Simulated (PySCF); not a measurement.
**Atomic calculation for Sn²⁺**

Sn²⁺, configuration 1s2 2s2 2p6 3s2 3p6 3d10 4s2 4p6 4d10 5s1 6s1, multiplicity 3. Computed at this level: unrestricted HF, x2c-TZVPPall plus 1 even-tempered diffuse shell per l, spin-free X2C-1e, Gaussian nucleus (PySCF).

### Results in brief

| quantity | value |
| --- | --- |
| outcome | converged |
| total energy | −6172.4127 hartree |
| ⟨S²⟩ | 2.001 |
| SCF iterations | 1 |
| hardware | 1 CPU thread, shared host |
| CPU time | 3.3 s (integrals apart) |

### Notes

The driver held the occupations shell by shell, and empty p levels lie below the filled 6s. Radii and densities are those of the two-component orbitals, without the picture-change correction, so the innermost s shells come out slightly too small (about 1 % for 1s near Z = 40, more for heavier atoms). This is not the ground configuration of the species. Caveats: unstable response matrix: no polarizability.

### Input
```python
from pyscf import gto, scf, dft, mp, cc
import basis_set_exchange as bse
mol = gto.M(atom="Sn 0 0 0", charge=2, spin=2, symmetry="D2h",
            basis=gto.basis.parse(bse.get_basis("x2c-TZVPPall", elements=["Sn"], fmt="nwchem", augment_diffuse=1)),
            nucmod="G")
mf = scf.UHF(mol).sfx2c1e()
mf.irrep_nelec = {'Ag': (10, 8), 'B1g': (2, 2), 'B2g': (2, 2), 'B3g': (2, 2), 'B1u': (3, 3), 'B2u': (3, 3), 'B3u': (3, 3)}
mf.kernel()
```

The script is an equivalent of what the driver set up; the driver started from orbitals of its own, so the log can be shorter than this script's would be, and it computed the properties (radii, ⟨L²⟩, response) afterwards. It held the occupations shell by shell, which the script's counts by irreducible representation don't always enforce.

### Output (extracts)
```
damping factor = 0
level_shift factor = 0
DIIS = <class 'pyscf.scf.diis.CDIIS'>
diis_start_cycle = 1
diis_space = 10
diis_damp = 0
SCF conv_tol = 1e-09
SCF conv_tol_grad = None
number electrons alpha = 25  beta = 23
cycle= 1 E= -6172.41273096666  delta_E= -8.19e-11  |g|= 3e-06  |ddm|= 0.000163
converged SCF energy = -6172.41273096666  <S^2> = 2.0006663  2S+1 = 3.0004442
```

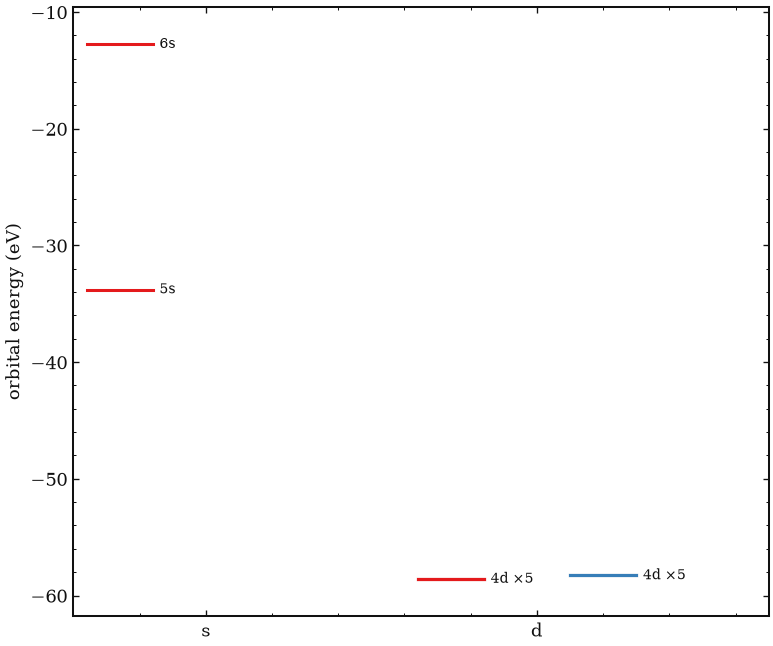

Fig. 1: Orbital energies of the mean field, from the top down to −58.6 eV, by angular momentum, α spin at the left of each column and β at the right; ×n counts the orbitals under one label. Empty levels that the record names by l alone aren't drawn. The highest filled orbital is 6s α at −12.8 eV, the lowest empty one s β at −22.3 eV.

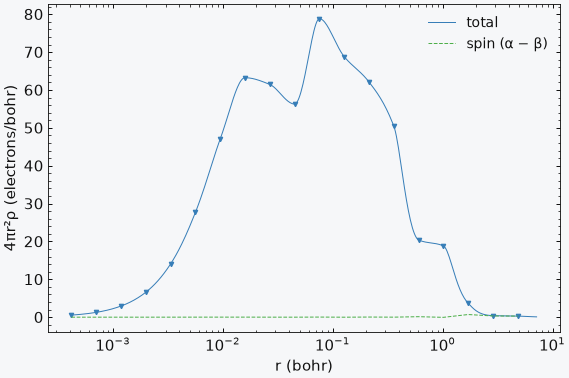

Fig. 2: Spherically averaged radial density 4πr²ρ of the mean field and its spin part; markers are the stored points, which are sparse, and the line is a monotone interpolation between them. The largest stored value is 78.8 electrons/bohr at r = 0.075 bohr. Root-mean-square radii of the shells: 3p 0.362, 4s 0.874, 4p 0.949, 4d 1.17, 5s 2.30, 6s 5.31 bohr.
